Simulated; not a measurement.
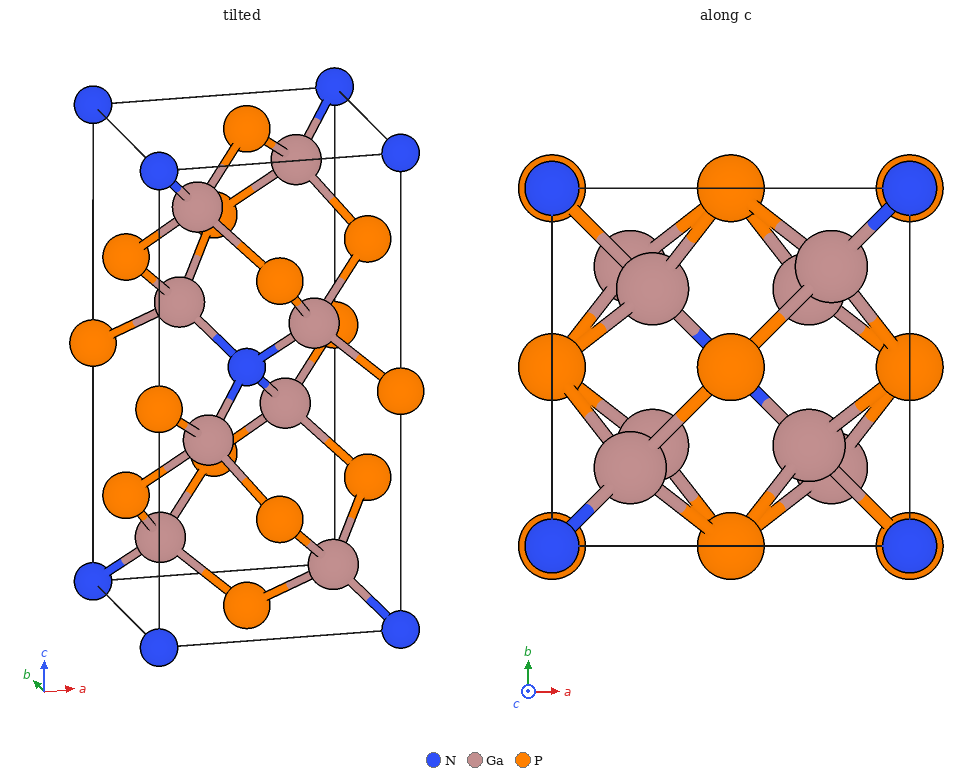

An orthographic ball-and-stick view of the structure, slightly off an axis and along the c axis. The parallelepiped is the conventional unit cell.

Ga4P3N, space group I-42m (No. 121), a = 5.224 Å, b = 5.224 Å, c = 10.338 Å, α = 90.00°, β = 90.00°, γ = 90.00°. Origin of the cell: a structure type filled with these elements by a generator (whether the compound takes this form wasn't checked). Earlier steps of the study may have refined or changed the cell and positions. It was run through an electronic-structure code as a DFT input.

This one geometry was computed with an electronic-structure code (DFT, plane waves, PAW) at five levels of theory: r2SCAN, PBE0, HSE06, PBE and PBE with spin-orbit coupling. It was relaxed beforehand with r2SCAN.

**Which level gives the highest pressure at this volume, and what does that say about its equilibrium volume?**

Highest: PBE (3.0 GPa) and PBE with spin-orbit coupling (3.0 GPa), which points to the largest equilibrium volume. Lowest, with the smallest volume: r2SCAN (0.0 GPa), PBE0 (0.2 GPa) and HSE06 (0.4 GPa). Levels within 0.5 GPa of each other can't be told apart.

**How does the band gap change with the level of theory?**

PBE with spin-orbit coupling: a gap of 0.88 eV, indirect, though the smallest direct gap is only 3 meV larger; PBE: a gap of 0.90 eV, direct; r2SCAN: a gap of 1.23 eV, indirect, though the smallest direct gap is only 4 meV larger; HSE06: a gap of 1.69 eV, indirect, though the smallest direct gap is only 3 meV larger; PBE0: a gap of 2.34 eV, indirect, though the smallest direct gap is only 3 meV larger.

**Collect the results in a table.**

| level | cutoff (eV) | k-mesh of the run's cell | gap (eV) | pressure (GPa) |
| --- | --- | --- | --- | --- |
| r2SCAN | 500 | 8×8×8 | 1.23 | 0.0 |
| PBE0 | 420 | 4×4×4 | 2.34 | 0.2 |
| HSE06 | 420 | 4×4×4 | 1.69 | 0.4 |
| PBE | 420 | 8×8×8 | 0.90 | 3.0 |
| PBE with spin-orbit coupling | 420 | 8×8×8 | 0.88 | 3.0 |

Gaps are taken on the k-mesh, the band path or extra points of each run.

Time and hardware: 5 timed runs behind this (inputs of 8 atoms) needed 22 s to 1.9 min of wall time each (median 49 s), on 2 threads of AMD EPYC 7R13 (Zen 3), plus one NVIDIA H100 GPU for 3 of the runs. For example: PBE band structure, 22 s on 2 threads; r2SCAN single point, 30 s on 2 threads; PBE0 single point, 1.8 min on one NVIDIA H100 GPU, with 2 threads; HSE06 single point, 1.9 min on one NVIDIA H100 GPU, with 2 threads. Each time covers all that its run computed. The hosts were shared, and the program was a development build.
